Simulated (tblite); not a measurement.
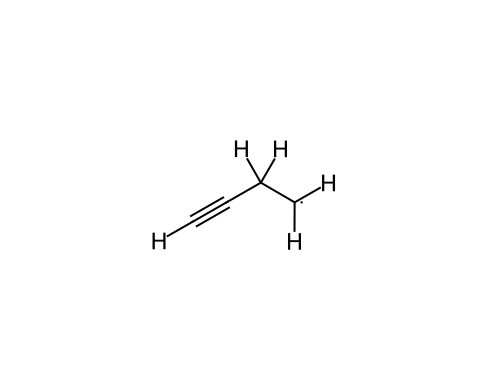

Simulated data, not a measurement (program: tblite).

Skeletal drawing of a molecule. State: neutral, doublet.

Q: Transcribe the drawing into SMILES.

A: C#CC[CH2]

Q: What is the molecular formula?

A: C4H5.

Q: An optimisation with GFN2-xTB gave a structure of which point group?

A: Cs.
